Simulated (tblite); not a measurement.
**Run report: C$_{5}$H$_{12}$O, geometry relaxation**

- system: C$_{5}$H$_{12}$O, SMILES CCCOCC
- method: GFN2-xTB geometry optimisation, gas phase (tblite 0.8.0)

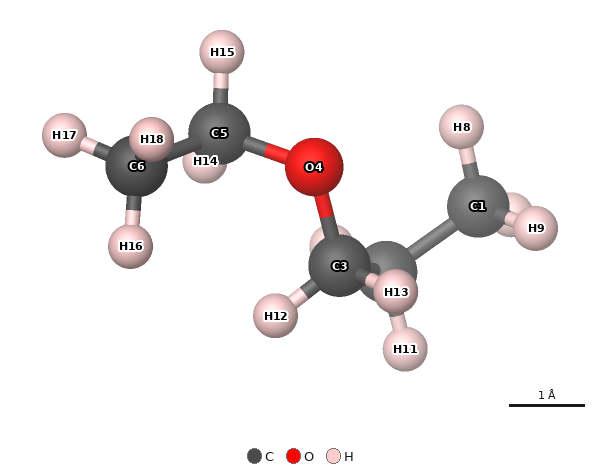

Fig. 1: The starting structure (ball-and-stick view, seen at a tilt; atoms are numbered from 1 in the order of the input).

### Input
```
{"job": {"xc": "GFN2-xTB", "basis": "xTB", "kind": "relax"}, "charge": 0, "multiplicity": 1}
C     -2.463300    -0.212900     0.134400
C     -1.485700    -0.344000    -1.021200
C     -0.360300     0.694600    -0.946700
O      0.356800     0.636700     0.266300
C      1.392700    -0.351200     0.298300
C      2.667700     0.210800    -0.307900
H     -3.271000    -0.947500     0.030200
H     -1.979900    -0.366000     1.107100
H     -2.924300     0.781200     0.141000
H     -1.059200    -1.358200    -0.975900
H     -2.017100    -0.251700    -1.965300
H      0.297000     0.596600    -1.809000
H     -0.818600     1.699800    -0.992000
H      1.092200    -1.267800    -0.224700
H      1.572100    -0.596800     1.341900
H      2.542400     0.456900    -1.351800
H      3.491200    -0.506300    -0.210300
H      2.958700     1.132000     0.203500
```

The first line tells a small driver script what to run in tblite; the rest is the geometry in Å.

Run as:
```bash
OMP_NUM_THREADS=1 python <driver script> task.json out
```

### What the program printed
```
step      E/eV     max force
  0    -568.24402    0.698
  1    -568.26871    0.207
  2    -568.27410    0.192
  3    -568.28001    0.142
  4    -568.28240    0.118
  5    -568.28430    0.075
  6    -568.28538    0.070
  7    -568.28629    0.072
  8    -568.28688    0.056
  9    -568.28729    0.036
 10    -568.28729    0.036
 11    -568.28746    0.032
 12    -568.28793    0.033
 13    -568.28808    0.037
 14    -568.28853    0.036
 15    -568.28879    0.041
 16    -568.28904    0.041
 17    -568.28925    0.039
 18    -568.28949    0.042
 19    -568.28971    0.037
 20    -568.28990    0.029
 21    -568.29003    0.025
 22    -568.29013    0.022
 23    -568.29020    0.023
 24    -568.29027    0.021
 25    -568.29035    0.023
 26    -568.29046    0.031
 27    -568.29061    0.040
 28    -568.29078    0.038
 29    -568.29095    0.028
 30    -568.29111    0.034
 31    -568.29129    0.047
 32    -568.29147    0.047
 33    -568.29161    0.030
 34    -568.29172    0.034
 35    -568.29183    0.045
 36    -568.29197    0.050
 37    -568.29214    0.040
 38    -568.29232    0.033
 39    -568.29249    0.029
 40    -568.29264    0.029
 41    -568.29276    0.026
 42    -568.29284    0.020
 43    -568.29289    0.017
 44    -568.29295    0.020
 45    -568.29300    0.018
 46    -568.29304    0.016
 47    -568.29308    0.015
 48    -568.29312    0.018
 49    -568.29317    0.018
 50    -568.29323    0.016
 51    -568.29328    0.016
 52    -568.29332    0.014
 53    -568.29335    0.015
 54    -568.29339    0.016
 55    -568.29342    0.011
 56    -568.29344    0.011
 57    -568.29346    0.010
 58    -568.29348    0.011
 59    -568.29350    0.009
 60    -568.29351    0.009
 61    -568.29352    0.008
 62    -568.29353    0.007
 63    -568.29354    0.007
 64    -568.29355    0.009
 65    -568.29356    0.010
 66    -568.29357    0.012
 67    -568.29359    0.010
 68    -568.29361    0.013
 69    -568.29364    0.013
 70    -568.29367    0.012
 71    -568.29370    0.012
 72    -568.29373    0.012
 73    -568.29377    0.014
 74    -568.29381    0.016
 75    -568.29385    0.011
 76    -568.29387    0.009
 77    -568.29389    0.008
 78    -568.29390    0.008
 79    -568.29391    0.007
 80    -568.29391    0.004
```

### Trajectory as extended XYZ (Å, eV, eV/Å), 6 of the 12 frames kept, from step=0 to step=80
```
18
Properties=species:S:1:pos:R:3:forces:R:3 step=0 energy=-568.24402
C    -2.4633   -0.2129    0.1344   -0.4890   0.1430   0.2890
C    -1.4857   -0.3440   -1.0212    0.2000  -0.5120   0.2800
C    -0.3603    0.6946   -0.9467   -0.5080   0.3000   0.1510
O     0.3568    0.6367    0.2663    0.2150  -0.4650   0.0040
C     1.3927   -0.3512    0.2983   -0.2450   0.4670  -0.2570
C     2.6677    0.2108   -0.3079    0.6650   0.0090   0.2110
H    -3.2710   -0.9475    0.0302    0.2180   0.1230   0.0530
H    -1.9799   -0.3660    1.1071   -0.0230   0.0520  -0.3760
H    -2.9243    0.7812    0.1410    0.1420  -0.1740  -0.0010
H    -1.0592   -1.3582   -0.9759    0.0020   0.2130  -0.1230
H    -2.0171   -0.2517   -1.9653    0.0300   0.1060  -0.1210
H     0.2970    0.5966   -1.8090    0.2010  -0.0780  -0.1750
H    -0.8186    1.6998   -0.9920    0.2070  -0.2330   0.1570
H     1.0922   -1.2678   -0.2247   -0.0660   0.0730  -0.0030
H     1.5721   -0.5968    1.3419   -0.1400   0.0630   0.2110
H     2.5424    0.4569   -1.3518   -0.0730  -0.0530  -0.2760
H     3.4912   -0.5063   -0.2103   -0.2310   0.1300  -0.0530
H     2.9587    1.1320    0.2035   -0.1040  -0.1630   0.0290
18
Properties=species:S:1:pos:R:3:forces:R:3 step=14 energy=-568.28853
C    -2.4822   -0.2128    0.1330    0.0010  -0.0010  -0.0130
C    -1.4950   -0.3599   -1.0172    0.0060  -0.0080  -0.0190
C    -0.3797    0.6880   -0.9354    0.0170   0.0000   0.0230
O     0.3510    0.6156    0.2704    0.0040   0.0180   0.0290
C     1.3977   -0.3317    0.2913   -0.0130  -0.0040   0.0020
C     2.6905    0.2160   -0.3119   -0.0170  -0.0070   0.0090
H    -3.2771   -0.9503    0.0516   -0.0030  -0.0060   0.0090
H    -1.9684   -0.3527    1.0806   -0.0030   0.0220  -0.0010
H    -2.9243    0.7808    0.1270   -0.0130  -0.0070  -0.0030
H    -1.0577   -1.3605   -0.9946    0.0020  -0.0090   0.0010
H    -2.0049   -0.2418   -1.9745   -0.0230   0.0120  -0.0180
H     0.2879    0.5898   -1.8015   -0.0100   0.0060  -0.0130
H    -0.8172    1.6911   -0.9512   -0.0030  -0.0230   0.0270
H     1.0992   -1.2525   -0.2259    0.0150  -0.0120  -0.0150
H     1.5550   -0.5711    1.3475    0.0020   0.0340  -0.0040
H     2.5559    0.4470   -1.3665    0.0220  -0.0150   0.0020
H     3.4864   -0.5172   -0.2108   -0.0050   0.0150  -0.0110
H     2.9741    1.1286    0.2062    0.0200  -0.0130  -0.0040
18
Properties=species:S:1:pos:R:3:forces:R:3 step=29 energy=-568.29095
C    -2.4906   -0.2145    0.1247   -0.0110   0.0010   0.0030
C    -1.4983   -0.3581   -1.0208    0.0130  -0.0030  -0.0040
C    -0.3848    0.6917   -0.9236    0.0090   0.0040  -0.0110
O     0.3560    0.6122    0.2752   -0.0140  -0.0170   0.0030
C     1.4055   -0.3320    0.2940    0.0000   0.0040   0.0070
C     2.6985    0.2076   -0.3167    0.0020   0.0090  -0.0060
H    -3.2635   -0.9763    0.0647   -0.0100  -0.0180  -0.0050
H    -1.9739   -0.3132    1.0757    0.0080   0.0110   0.0040
H    -2.9625    0.7644    0.0920   -0.0190   0.0100   0.0070
H    -1.0637   -1.3597   -1.0051    0.0210  -0.0080   0.0140
H    -2.0049   -0.2316   -1.9797    0.0010   0.0100   0.0000
H     0.2740    0.6134   -1.7980    0.0170   0.0090  -0.0070
H    -0.8309    1.6907   -0.9149   -0.0020  -0.0020  -0.0050
H     1.1118   -1.2620   -0.2106   -0.0180   0.0180  -0.0070
H     1.5666   -0.5523    1.3531    0.0180  -0.0150   0.0100
H     2.5688    0.4346   -1.3721   -0.0160  -0.0160  -0.0170
H     3.4910   -0.5289   -0.2146   -0.0060  -0.0020   0.0030
H     2.9921    1.1203    0.1948    0.0070   0.0030   0.0120
18
Properties=species:S:1:pos:R:3:forces:R:3 step=50 energy=-568.29323
C    -2.5001   -0.2172    0.1103   -0.0010   0.0000  -0.0050
C    -1.4814   -0.3482   -1.0147   -0.0020  -0.0020   0.0000
C    -0.3804    0.7120   -0.8973    0.0070   0.0050   0.0050
O     0.3596    0.6143    0.3011    0.0050   0.0060   0.0140
C     1.4044   -0.3350    0.3014    0.0050  -0.0010   0.0000
C     2.6907    0.1920   -0.3353   -0.0050  -0.0050  -0.0010
H    -3.2193   -1.0319    0.0770   -0.0030  -0.0090  -0.0070
H    -1.9913   -0.2371    1.0707    0.0040   0.0010  -0.0010
H    -3.0385    0.7237    0.0265    0.0020   0.0140   0.0070
H    -1.0322   -1.3434   -0.9859    0.0000   0.0000   0.0000
H    -1.9691   -0.2285   -1.9839   -0.0030  -0.0140  -0.0020
H     0.2819    0.6563   -1.7706    0.0090   0.0040  -0.0130
H    -0.8341    1.7067   -0.8718   -0.0120   0.0040   0.0060
H     1.0912   -1.2605   -0.1996    0.0090  -0.0010   0.0030
H     1.5855   -0.5596    1.3569   -0.0020   0.0060  -0.0070
H     2.5479    0.3996   -1.3934   -0.0070  -0.0040   0.0020
H     3.4798   -0.5480   -0.2312    0.0000   0.0040  -0.0010
H     2.9968    1.1110    0.1581   -0.0060  -0.0100   0.0010
18
Properties=species:S:1:pos:R:3:forces:R:3 step=65 energy=-568.29356
C    -2.4981   -0.2165    0.1061   -0.0020  -0.0020   0.0000
C    -1.4750   -0.3496   -1.0146   -0.0040  -0.0030   0.0000
C    -0.3804    0.7168   -0.8934   -0.0010  -0.0020   0.0050
O     0.3590    0.6149    0.3052    0.0050   0.0080   0.0040
C     1.4024   -0.3360    0.3042    0.0030   0.0020   0.0000
C     2.6857    0.1881   -0.3396    0.0030   0.0020  -0.0030
H    -3.2188   -1.0302    0.0703    0.0000   0.0010  -0.0040
H    -1.9911   -0.2374    1.0675   -0.0060  -0.0010   0.0000
H    -3.0334    0.7265    0.0215    0.0020  -0.0020   0.0020
H    -1.0216   -1.3425   -0.9773    0.0040  -0.0020  -0.0020
H    -1.9589   -0.2399   -1.9868   -0.0030   0.0030  -0.0030
H     0.2824    0.6731   -1.7676   -0.0010  -0.0010   0.0020
H    -0.8422    1.7078   -0.8593    0.0020   0.0000  -0.0010
H     1.0879   -1.2633   -0.1924    0.0000   0.0000   0.0030
H     1.5867   -0.5565    1.3597    0.0020   0.0020  -0.0010
H     2.5369    0.3932   -1.3972   -0.0020  -0.0040  -0.0050
H     3.4760   -0.5506   -0.2378    0.0000  -0.0030   0.0000
H     2.9937    1.1083    0.1499    0.0000   0.0010   0.0040
18
Properties=species:S:1:pos:R:3:forces:R:3 step=80 energy=-568.29391
C    -2.5049   -0.2230    0.0976    0.0010  -0.0010  -0.0010
C    -1.4667   -0.3483   -1.0098    0.0020   0.0010  -0.0010
C    -0.3797    0.7252   -0.8804    0.0000   0.0010  -0.0020
O     0.3640    0.6251    0.3159   -0.0020  -0.0020  -0.0020
C     1.4054   -0.3281    0.3134   -0.0010   0.0010   0.0010
C     2.6838    0.1804   -0.3526   -0.0010   0.0000   0.0010
H    -3.2285   -1.0328    0.0403    0.0000   0.0010   0.0010
H    -2.0144   -0.2575    1.0672    0.0010   0.0010  -0.0020
H    -3.0347    0.7233    0.0152    0.0010  -0.0020   0.0020
H    -1.0071   -1.3383   -0.9684   -0.0020  -0.0010  -0.0020
H    -1.9412   -0.2416   -1.9872    0.0020   0.0030   0.0000
H     0.2821    0.6915   -1.7559    0.0000  -0.0020   0.0010
H    -0.8485    1.7126   -0.8409    0.0000   0.0010   0.0010
H     1.0816   -1.2612   -0.1663    0.0020  -0.0010   0.0030
H     1.6017   -0.5345    1.3695    0.0010  -0.0010   0.0010
H     2.5241    0.3738   -1.4109   -0.0030  -0.0020   0.0010
H     3.4694   -0.5636   -0.2517    0.0000   0.0010   0.0000
H     3.0050    1.1034    0.1230   -0.0020   0.0010  -0.0020
```

### Key numbers

```tsv
quantity	value
outcome	converged
total energy	−568.2939 eV
hardware	1 CPU thread, shared host
peak memory	0.18 GiB
```

The GFN2-xTB geometry optimisation behind this (18 atoms in its input) took 0.29 s on one thread of Arm Neoverse V2. The machine was shared with other jobs.
